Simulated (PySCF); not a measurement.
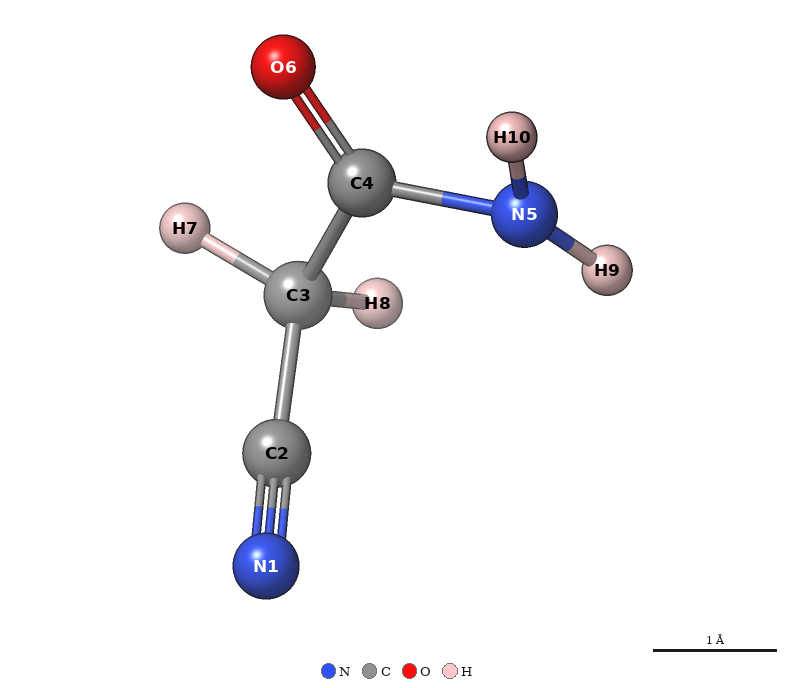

Orthographic view. Atoms fade into the background with distance from the viewer. Geometry: a frame of a GFN2-xTB molecular-dynamics simulation, not a minimum.

Write a MOL file (V2000) with the atoms in numerical order, bonds sorted by atom number with the orders drawn, and coordinates in the frame of the picture: x right, y up, z towards the viewer, origin at the mean position.

```
C3H4N2O
                    3D

 10  9  0  0  0  0  0  0  0  0999 V2000
   -0.8400   -2.4000    0.4900 N   0  0  0  0  0  0  0  0  0  0  0  0
   -0.7500   -1.4800   -0.1900 C   0  0  0  0  0  0  0  0  0  0  0  0
   -0.5800   -0.1900   -0.7200 C   0  0  0  0  0  0  0  0  0  0  0  0
   -0.0600    0.7200    0.3200 C   0  0  0  0  0  0  0  0  0  0  0  0
    1.2700    0.4700    0.6500 N   0  0  0  0  0  0  0  0  0  0  0  0
   -0.7000    1.6700    0.7600 O   0  0  0  0  0  0  0  0  0  0  0  0
   -1.5000    0.3600   -1.0500 H   0  0  0  0  0  0  0  0  0  0  0  0
    0.0700   -0.2600   -1.6700 H   0  0  0  0  0  0  0  0  0  0  0  0
    1.9400    0.0100    0.0100 H   0  0  0  0  0  0  0  0  0  0  0  0
    1.1600    1.1000    1.3900 H   0  0  0  0  0  0  0  0  0  0  0  0
  1  2  3  0
  2  3  1  0
  3  4  1  0
  3  7  1  0
  3  8  1  0
  4  5  1  0
  4  6  2  0
  5  9  1  0
  5 10  1  0
M  END
```

The PBE0/pcSseg-1 NMR shielding run behind this (10 atoms in its input) needed 20 s (wall time) on one thread (processor not recorded).
